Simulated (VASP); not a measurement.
# A VASP study of BaY2 (PBE): structure first, properties next, part 4 of 5

What structure does BaY2 take at this level, and what are its properties? The cell is generated by rule, not measured, and may not be a known phase.

VASP 6.6.1; PBE; plane waves and PAW (Ba_sv, Y_sv); invented cell.

Still holding for the runs below: The k-mesh is coarse for a metal.

So far. Step 7 (Density of states (PBE)): The finer mesh and the other smearing move the Fermi level by +0.02 eV from the 4×4×6 run, a small shift, which tests the Fermi level alone. Of the states within 0.3 eV of the Fermi level, the largest shares in the PAW spheres are Y d 38 % and Ba d 8 %. The rest lies in smaller channels or between the spheres.

**9. Volume scan with PBE, volume scale 0.94**

An equation of state needs energies on both sides of the minimum, all on one mesh and cutoff.

Input file INCAR:

```
SYSTEM = BaY2
PREC = Accurate
ENCUT = 400
EDIFF = 1E-06
NELM = 100
ISMEAR = 1
SIGMA = 0.2
LREAL = .FALSE.
ALGO = Normal
GGA = PE
NBANDS = 22
LORBIT = 11
LWAVE = .FALSE.
LCHARG = .FALSE.
ISIF = 2
```

Input file POSCAR:

```
BaY2
1.0
    5.6770261520      0.0000000000      0.0000000000
    0.0000000000      5.6770261520      0.0000000000
    0.0000000000      0.0000000000      3.9034003331
Ba Y
1 2
Direct
    0.5000000000      0.5000000000      0.0000000000
    0.5000000000      0.0000000000      0.5000000000
    0.0000000000      0.5000000000      0.5000000000
```

Input file KPOINTS:

```
Automatic mesh
0
Gamma
4 4 6
0 0 0
```

Potentials, in the order of the species: Ba_sv and Y_sv (PBE family, release 64).

Command:

```sh
$ mpirun -np 1 vasp_std
```

The log of the run:

```text
[... set-up lines as in an earlier step ...]
 entering main loop
       N       E                     dE             d eps       ncg     rms          rms(c)
DAV:   1     0.169505583781E+03    0.16951E+03   -0.13470E+04  1088   0.109E+03
DAV:   2     0.716462075768E+00   -0.16879E+03   -0.16256E+03  1382   0.265E+02
DAV:   3    -0.135706731775E+02   -0.14287E+02   -0.13697E+02  1880   0.550E+01
DAV:   4    -0.142764132979E+02   -0.70574E+00   -0.70214E+00  1608   0.110E+01
DAV:   5    -0.142946330603E+02   -0.18220E-01   -0.18212E-01  1550   0.172E+00    0.218E+01
DAV:   6    -0.120962729658E+02    0.21984E+01   -0.64295E+00  1324   0.846E+00    0.146E+01
DAV:   7    -0.120503678148E+02    0.45905E-01   -0.13401E+00  1632   0.449E+00    0.605E+00
DAV:   8    -0.120578481224E+02   -0.74803E-02   -0.25830E-01  1592   0.218E+00    0.719E-01
DAV:   9    -0.120558330100E+02    0.20151E-02   -0.26888E-02  1438   0.667E-01    0.359E-01
DAV:  10    -0.120554431505E+02    0.38986E-03   -0.36885E-03  1542   0.356E-01    0.160E-01
DAV:  11    -0.120554689082E+02   -0.25758E-04   -0.36418E-04  1652   0.105E-01    0.463E-02
DAV:  12    -0.120554588620E+02    0.10046E-04   -0.53262E-05  1442   0.385E-02    0.112E-02
DAV:  13    -0.120554611930E+02   -0.23310E-05   -0.49614E-06  1444   0.142E-02    0.515E-03
DAV:  14    -0.120554607466E+02    0.44635E-06   -0.43097E-07   852   0.470E-03
   1 F= -.12055461E+02 E0= -.12055403E+02  d E =-.171926E-03
```

Run time: 65 s. Hardware: 1 MPI rank of AMD EPYC 7R43, shared host; peak memory 0.19 GiB.

OUTCAR, selected parts (step 9):

```text
   ENCUT  =  400.0 eV  29.40 Ry    5.42 a.u.   9.26  9.26  6.37*2*pi/ulx,y,z

   NELECT =      32.0000    total number of electrons

 E-fermi :   2.2211

 k-point     1 :       0.0000    0.0000    0.0000
  band No.  band energies     occupation
    ...
     13      -1.3374      2.00000
     14       0.5501      2.00000
     15       0.6442      2.00000
     16       1.2551      2.00000
     17       2.1438      1.60296
     18       2.9928     -0.00000
     19       2.9928     -0.00000
     20       4.3476     -0.00000
     21       4.3476     -0.00000
     22       4.3957     -0.00000

  Total        0.8868437      0.8868437      0.7891209      0.0000000     -0.0000000      0.0000000
  in kB       11.2946496     11.2946496     10.0500743      0.0000000     -0.0000000      0.0000000
  external PRESSURE =      10.8797912 kB  Pullay stress =       0.0000000 kB

 POSITION                                       TOTAL-FORCE (eV/Angst)
 -----------------------------------------------------------------------------------
      2.83851      2.83851      0.00000         0.000000      0.000000      0.000000
      2.83851      0.00000      1.95170         0.000000      0.000000      0.000000
      0.00000      2.83851      1.95170         0.000000      0.000000      0.000000
 -----------------------------------------------------------------------------------
    total drift:                                0.000000      0.000000     -0.000000

  FREE ENERGIE OF THE ION-ELECTRON SYSTEM (eV)
  ---------------------------------------------------
  free  energy   TOTEN  =       -12.0554607466 eV

  energy  without entropy=      -12.0552888208  energy(sigma->0) =      -12.05540344

[... 4 parts as in an earlier step ...]

[... 12 further parts left out ...]
```

The scan keeps the cell's shape and the fractional positions fixed.

This step gave:

- free energy (TOTEN): -12.06 eV
- energy at zero smearing: -12.06 eV
- Fermi energy: 2.221 eV
- pressure: 1.088 GPa

The pressure here is 1.09 GPa.

**10. Volume scan with PBE, volume scale 0.96**

INCAR is that of step 9.

Input file POSCAR:

```
BaY2
1.0
    5.7170065266      0.0000000000      0.0000000000
    0.0000000000      5.7170065266      0.0000000000
    0.0000000000      0.0000000000      3.9308899736
Ba Y
1 2
Direct
    0.5000000000      0.5000000000      0.0000000000
    0.5000000000      0.0000000000      0.5000000000
    0.0000000000      0.5000000000      0.5000000000
```

KPOINTS is that of step 9.

Command:

```sh
$ mpirun -np 1 vasp_std
```

The log of the run:

```text
[... set-up lines as in an earlier step ...]
 entering main loop
       N       E                     dE             d eps       ncg     rms          rms(c)
DAV:   1     0.169158364122E+03    0.16916E+03   -0.13355E+04  1064   0.109E+03
DAV:   2     0.750658582723E+00   -0.16841E+03   -0.16231E+03  1358   0.266E+02
DAV:   3    -0.135037470312E+02   -0.14254E+02   -0.13619E+02  1866   0.553E+01
DAV:   4    -0.143002235343E+02   -0.79648E+00   -0.79090E+00  1638   0.115E+01
DAV:   5    -0.143225374366E+02   -0.22314E-01   -0.22305E-01  1538   0.189E+00    0.215E+01
DAV:   6    -0.121148675045E+02    0.22077E+01   -0.65814E+00  1340   0.840E+00    0.144E+01
DAV:   7    -0.120650611899E+02    0.49806E-01   -0.13284E+00  1648   0.443E+00    0.608E+00
DAV:   8    -0.120728946048E+02   -0.78334E-02   -0.25316E-01  1614   0.216E+00    0.686E-01
DAV:   9    -0.120708875895E+02    0.20070E-02   -0.24872E-02  1444   0.641E-01    0.352E-01
DAV:  10    -0.120705977906E+02    0.28980E-03   -0.34548E-03  1514   0.354E-01    0.153E-01
DAV:  11    -0.120706174774E+02   -0.19687E-04   -0.31270E-04  1684   0.978E-02    0.414E-02
DAV:  12    -0.120706088123E+02    0.86651E-05   -0.47273E-05  1454   0.366E-02    0.106E-02
DAV:  13    -0.120706112502E+02   -0.24379E-05   -0.48877E-06  1450   0.141E-02    0.475E-03
DAV:  14    -0.120706109338E+02    0.31643E-06   -0.40406E-07   858   0.435E-03
   1 F= -.12070611E+02 E0= -.12070464E+02  d E =-.441338E-03
```

Wall time 59 s (1 MPI rank); peak memory 0.19 GiB.

Parts of OUTCAR (step 10):

```text
   ENCUT  =  400.0 eV  29.40 Ry    5.42 a.u.   9.32  9.32  6.41*2*pi/ulx,y,z

   NELECT =      32.0000    total number of electrons

 E-fermi :   2.1302

 k-point     1 :       0.0000    0.0000    0.0000
  band No.  band energies     occupation
    ...
     13      -1.4182      2.00000
     14       0.5114      2.00000
     15       0.5730      2.00000
     16       1.2032      2.00000
     17       2.0615      1.54560
     18       2.9023     -0.00000
     19       2.9023     -0.00000
     20       4.1858     -0.00000
     21       4.1858     -0.00000
     22       4.2641     -0.00000

  Total        0.5786034      0.5786034      0.5141825      0.0000000     -0.0000000      0.0000000
  in kB        7.2154482      7.2154482      6.4120895      0.0000000     -0.0000000      0.0000000
  external PRESSURE =       6.9476619 kB  Pullay stress =       0.0000000 kB

 POSITION                                       TOTAL-FORCE (eV/Angst)
 -----------------------------------------------------------------------------------
      2.85850      2.85850      0.00000         0.000000      0.000000      0.000000
      2.85850      0.00000      1.96544         0.000000      0.000000      0.000000
      0.00000      2.85850      1.96544         0.000000      0.000000      0.000000
 -----------------------------------------------------------------------------------
    total drift:                                0.000000      0.000000     -0.000000

  FREE ENERGIE OF THE ION-ELECTRON SYSTEM (eV)
  ---------------------------------------------------
  free  energy   TOTEN  =       -12.0706109338 eV

  energy  without entropy=      -12.0701695959  energy(sigma->0) =      -12.07046382

[... 4 parts as in an earlier step ...]

[... 12 further parts left out ...]
```

This step gave:

* free energy (TOTEN): -12.07 eV
* energy at zero smearing: -12.07 eV
* Fermi energy: 2.130 eV
* pressure: 0.6948 GPa

The pressure falls from 1.09 to 0.69 GPa.

The run ends at a pressure of 0.69 GPa.

**11. Volume scan with PBE, volume scale 0.98**

INCAR is that of step 10.

Input file POSCAR:

```
BaY2
1.0
    5.7564354038      0.0000000000      0.0000000000
    0.0000000000      5.7564354038      0.0000000000
    0.0000000000      0.0000000000      3.9580004163
Ba Y
1 2
Direct
    0.5000000000      0.5000000000      0.0000000000
    0.5000000000      0.0000000000      0.5000000000
    0.0000000000      0.5000000000      0.5000000000
```

KPOINTS is that of step 10.

Command:

```sh
$ mpirun -np 1 vasp_std
```

The log of the run:

```text
[... set-up lines as in an earlier step ...]
 entering main loop
       N       E                     dE             d eps       ncg     rms          rms(c)
DAV:   1     0.170858518548E+03    0.17086E+03   -0.13368E+04  1096   0.108E+03
DAV:   2    -0.166931904820E+00   -0.17103E+03   -0.16591E+03  1398   0.267E+02
DAV:   3    -0.135997990443E+02   -0.13433E+02   -0.12858E+02  1880   0.541E+01
DAV:   4    -0.143230228918E+02   -0.72322E+00   -0.71913E+00  1592   0.110E+01
[...]
DAV:  12    -0.120794314515E+02    0.85135E-05   -0.49406E-05  1460   0.368E-02    0.108E-02
DAV:  13    -0.120794339649E+02   -0.25134E-05   -0.52312E-06  1462   0.145E-02    0.476E-03
DAV:  14    -0.120794338562E+02    0.10870E-06   -0.36577E-07   870   0.385E-03
   1 F= -.12079434E+02 E0= -.12079115E+02  d E =-.956876E-03
```

Wall time 58 s (1 MPI rank); peak memory 0.2 GiB.

From OUTCAR (step 11):

```text
  Total        0.2836579      0.2836579      0.2444109      0.0000000      0.0000000      0.0000000
  in kB        3.4651529      3.4651529      2.9857134      0.0000000      0.0000000      0.0000000
  external PRESSURE =       3.3053397 kB  Pullay stress =       0.0000000 kB

 POSITION                                       TOTAL-FORCE (eV/Angst)
 -----------------------------------------------------------------------------------
      2.87822      2.87822      0.00000         0.000000      0.000000      0.000000
      2.87822      0.00000      1.97900         0.000000      0.000000      0.000000
      0.00000      2.87822      1.97900         0.000000      0.000000      0.000000
 -----------------------------------------------------------------------------------
    total drift:                                0.000000      0.000000     -0.000000

  FREE ENERGIE OF THE ION-ELECTRON SYSTEM (eV)
  ---------------------------------------------------
  free  energy   TOTEN  =       -12.0794338562 eV

  energy  without entropy=      -12.0784769805  energy(sigma->0) =      -12.07911490

[... 1 part as in an earlier step ...]

[... 2 further parts left out ...]
[key lines of the parts left out:]
E-fermi :   2.0431
```

The pressure falls from 0.69 to 0.33 GPa.

The run ends at a pressure of 0.33 GPa.

**12. Volume scan with PBE, volume scale 1**

INCAR is that of step 11.

Input file POSCAR:

```
BaY2
1.0
    5.7953314175      0.0000000000      0.0000000000
    0.0000000000      5.7953314175      0.0000000000
    0.0000000000      0.0000000000      3.9847444736
Ba Y
1 2
Direct
    0.5000000000      0.5000000000      0.0000000000
    0.5000000000      0.0000000000      0.5000000000
    0.0000000000      0.5000000000      0.5000000000
```

KPOINTS is that of step 11.

Command:

```sh
$ mpirun -np 1 vasp_std
```

The log of the run:

```text
[... set-up lines as in an earlier step ...]
 entering main loop
       N       E                     dE             d eps       ncg     rms          rms(c)
[... 14 cycles as in an earlier step ...]
   1 F= -.12082424E+02 E0= -.12081881E+02  d E =-.162719E-02
```

Wall time 57 s (1 MPI rank); peak memory 0.19 GiB.

OUTCAR, selected parts (step 12):

```text
[... 6 parts as in an earlier step ...]

[... 1 further part left out ...]
[key lines of the parts left out:]
E-fermi :   1.9592
```

The pressure falls from 0.33 to 0.00 GPa.

The run ends at a pressure of 0.00 GPa.

**13. Volume scan with PBE, volume scale 1.02**

INCAR is that of step 12.

Input file POSCAR:

```
BaY2
1.0
    5.8337122143      0.0000000000      0.0000000000
    0.0000000000      5.8337122143      0.0000000000
    0.0000000000      0.0000000000      4.0111342789
Ba Y
1 2
Direct
    0.5000000000      0.5000000000      0.0000000000
    0.5000000000      0.0000000000      0.5000000000
    0.0000000000      0.5000000000      0.5000000000
```

KPOINTS is that of step 12.

Command:

```sh
$ mpirun -np 1 vasp_std
```

The log of the run:

```text
[... set-up lines as in an earlier step ...]
 entering main loop
       N       E                     dE             d eps       ncg     rms          rms(c)
DAV:   1     0.171109483091E+03    0.17111E+03   -0.13253E+04  1088   0.107E+03
DAV:   2     0.222850829558E+01   -0.16888E+03   -0.16302E+03  1312   0.263E+02
DAV:   3    -0.134517697226E+02   -0.15680E+02   -0.15038E+02  1920   0.560E+01
DAV:   4    -0.143381273207E+02   -0.88636E+00   -0.87767E+00  1600   0.123E+01
[...]
DAV:  12    -0.120800514523E+02    0.99729E-05   -0.56954E-05  1480   0.403E-02    0.112E-02
DAV:  13    -0.120800544934E+02   -0.30411E-05   -0.58140E-06  1450   0.153E-02    0.515E-03
DAV:  14    -0.120800543907E+02    0.10274E-06   -0.36287E-07   900   0.375E-03
   1 F= -.12080054E+02 E0= -.12079299E+02  d E =-.226566E-02
```

The job ended after 55 s (1 MPI rank; peak memory 0.2 GiB).

From OUTCAR (step 13):

```text
  Total       -0.2636819     -0.2636819     -0.2693856      0.0000000      0.0000000      0.0000000
  in kB       -3.0948081     -3.0948081     -3.1617518      0.0000000      0.0000000      0.0000000
  external PRESSURE =      -3.1171227 kB  Pullay stress =       0.0000000 kB

 POSITION                                       TOTAL-FORCE (eV/Angst)
 -----------------------------------------------------------------------------------
      2.91686      2.91686      0.00000         0.000000      0.000000      0.000000
      2.91686      0.00000      2.00557         0.000000      0.000000      0.000000
      0.00000      2.91686      2.00557         0.000000      0.000000      0.000000
 -----------------------------------------------------------------------------------
    total drift:                                0.000000      0.000000     -0.000000

  FREE ENERGIE OF THE ION-ELECTRON SYSTEM (eV)
  ---------------------------------------------------
  free  energy   TOTEN  =       -12.0800543907 eV

  energy  without entropy=      -12.0777887356  energy(sigma->0) =      -12.07929917

[... 1 part as in an earlier step ...]

[... 2 further parts left out ...]
[key lines of the parts left out:]
E-fermi :   1.8783
```

The pressure falls from 0.00 to -0.31 GPa.

The run ends at a pressure of -0.31 GPa.

**14. Volume scan with PBE, volume scale 1.04**

INCAR is that of step 13.

Input file POSCAR:

```
BaY2
1.0
    5.8715945239      0.0000000000      0.0000000000
    0.0000000000      5.8715945239      0.0000000000
    0.0000000000      0.0000000000      4.0371813352
Ba Y
1 2
Direct
    0.5000000000      0.5000000000      0.0000000000
    0.5000000000      0.0000000000      0.5000000000
    0.0000000000      0.5000000000      0.5000000000
```

KPOINTS is that of step 13.

Command:

```sh
$ mpirun -np 1 vasp_std
```

The log of the run:

```text
[... set-up lines as in an earlier step ...]
 entering main loop
       N       E                     dE             d eps       ncg     rms          rms(c)
DAV:   1     0.168837160330E+03    0.16884E+03   -0.13237E+04  1088   0.107E+03
DAV:   2     0.437205256409E+00   -0.16840E+03   -0.16246E+03  1362   0.262E+02
DAV:   3    -0.135049572422E+02   -0.13942E+02   -0.13304E+02  1840   0.554E+01
DAV:   4    -0.143448705541E+02   -0.83991E+00   -0.82864E+00  1600   0.114E+01
[...]
DAV:  12    -0.120727386047E+02    0.96764E-05   -0.54598E-05  1464   0.393E-02    0.111E-02
DAV:  13    -0.120727414702E+02   -0.28654E-05   -0.56256E-06  1452   0.147E-02    0.611E-03
DAV:  14    -0.120727415725E+02   -0.10231E-06   -0.34783E-07   870   0.351E-03
   1 F= -.12072742E+02 E0= -.12071821E+02  d E =-.276110E-02
```

Run time: 57 s. Hardware: 1 MPI rank; peak memory 0.19 GiB.

OUTCAR, selected parts (step 14):

```text
  Total       -0.5162025     -0.5162025     -0.5146720      0.0000000      0.0000000      0.0000000
  in kB       -5.9421054     -5.9421054     -5.9244873      0.0000000      0.0000000      0.0000000
  external PRESSURE =      -5.9362327 kB  Pullay stress =       0.0000000 kB

 POSITION                                       TOTAL-FORCE (eV/Angst)
 -----------------------------------------------------------------------------------
      2.93580      2.93580      0.00000         0.000000      0.000000      0.000000
      2.93580      0.00000      2.01859         0.000000      0.000000      0.000000
      0.00000      2.93580      2.01859         0.000000      0.000000      0.000000
 -----------------------------------------------------------------------------------
    total drift:                                0.000000      0.000000     -0.000000

  FREE ENERGIE OF THE ION-ELECTRON SYSTEM (eV)
  ---------------------------------------------------
  free  energy   TOTEN  =       -12.0727415725 eV

  energy  without entropy=      -12.0699804705  energy(sigma->0) =      -12.07182121

[... 1 part as in an earlier step ...]

[... 2 further parts left out ...]
[key lines of the parts left out:]
E-fermi :   1.8003
```

The pressure falls from -0.31 to -0.59 GPa.

The run ends at a pressure of -0.59 GPa.

**15. Volume scan with PBE, volume scale 1.06**

A prediction first. A parabola through the 6 pressures of evenly scaled cells so far, P = 0.00 -16.1 t +26 t² GPa with t = ln(V/V₁) and V₁ the volume at scale 1, gives -0.85 GPa at t = +0.0583.

INCAR is that of step 14.

Input file POSCAR:

```
BaY2
1.0
    5.9089942235      0.0000000000      0.0000000000
    0.0000000000      5.9089942235      0.0000000000
    0.0000000000      0.0000000000      4.0628965594
Ba Y
1 2
Direct
    0.5000000000      0.5000000000      0.0000000000
    0.5000000000      0.0000000000      0.5000000000
    0.0000000000      0.5000000000      0.5000000000
```

KPOINTS is that of step 14.

Command:

```sh
$ mpirun -np 1 vasp_std
```

The log of the run:

```text
[... set-up lines as in an earlier step ...]
 entering main loop
       N       E                     dE             d eps       ncg     rms          rms(c)
DAV:   1     0.172627669031E+03    0.17263E+03   -0.13284E+04  1128   0.107E+03
DAV:   2     0.148182853423E+01   -0.17115E+03   -0.16507E+03  1348   0.266E+02
DAV:   3    -0.135334992853E+02   -0.15015E+02   -0.14251E+02  1912   0.560E+01
DAV:   4    -0.143401016591E+02   -0.80660E+00   -0.79954E+00  1574   0.118E+01
[...]
DAV:  12    -0.120609275041E+02    0.90410E-05   -0.59513E-05  1482   0.411E-02    0.121E-02
DAV:  13    -0.120609310802E+02   -0.35761E-05   -0.60215E-06  1462   0.150E-02    0.552E-03
DAV:  14    -0.120609309617E+02    0.11847E-06   -0.30148E-07   906   0.338E-03
   1 F= -.12060931E+02 E0= -.12059877E+02  d E =-.316334E-02
```

It took 60 s on 1 MPI rank; peak memory 0.2 GiB.

OUTCAR, selected parts (step 15):

```text
  Total       -0.7548594     -0.7548594     -0.7526793      0.0000000     -0.0000000      0.0000000
  in kB       -8.5253801     -8.5253801     -8.5007584      0.0000000     -0.0000000      0.0000000
  external PRESSURE =      -8.5171729 kB  Pullay stress =       0.0000000 kB

 POSITION                                       TOTAL-FORCE (eV/Angst)
 -----------------------------------------------------------------------------------
      2.95450      2.95450      0.00000         0.000000      0.000000      0.000000
      2.95450      0.00000      2.03145         0.000000      0.000000      0.000000
      0.00000      2.95450      2.03145         0.000000      0.000000      0.000000
 -----------------------------------------------------------------------------------
    total drift:                                0.000000      0.000000     -0.000000

  FREE ENERGIE OF THE ION-ELECTRON SYSTEM (eV)
  ---------------------------------------------------
  free  energy   TOTEN  =       -12.0609309617 eV

  energy  without entropy=      -12.0577676183  energy(sigma->0) =      -12.05987651

[... 1 part as in an earlier step ...]

[... 2 further parts left out ...]
[key lines of the parts left out:]
E-fermi :   1.7249
```

The pressure falls from -0.59 to -0.85 GPa. The parabola predicted -0.85 GPa, which holds within 0.01 GPa.

**16. The series together**

Times are for 1 MPI rank of AMD EPYC 7R43, shared host. Results by setting:

```
no.  volume scale  energy above the lowest point (meV/atom)  pressure (GPa)  time  memory (GiB)
  1          0.94                                      8.83           1.088  65 s          0.19
  2          0.96                                      3.81          0.6948  59 s          0.19
  3          0.98                                      0.92          0.3305  58 s           0.2
  4             1                                         0       -0.003848  57 s          0.19
  5          1.02                                      0.86         -0.3117  55 s           0.2
  6          1.04                                      3.35         -0.5936  57 s          0.19
  7          1.06                                      7.33         -0.8517  60 s           0.2
```

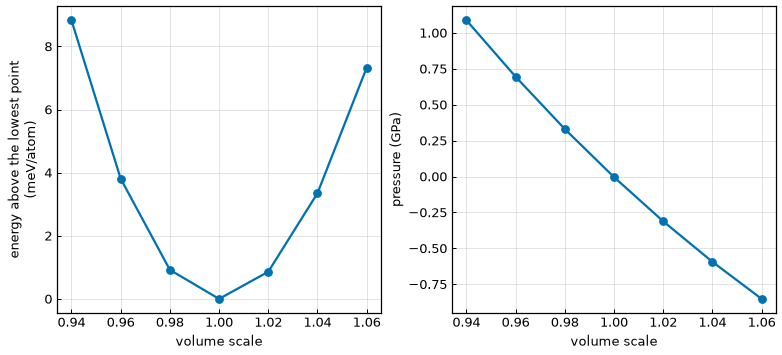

The series as plots.

(Continued in part 5 of 5.)

[Lines on the potential files, build, host, timing and source positions are cut from VASP's logs without a mark.]

[Logs are printed without paths, hosts, clocks, repeated set-up lines and the standing remarks that a program may print on its own settings, such as how far it seeks lower states.]

[Hosts, paths, dates, database ids (printed as entryN), source tags and the programs' standing remarks are cut or masked in the printed files.]

[A measured line is paired with the nearest computed mode of its activity, which favours agreement.]

[In band tables of VASP the shares of atoms and orbitals are scaled to a sum of 1 inside the atoms' spheres.]
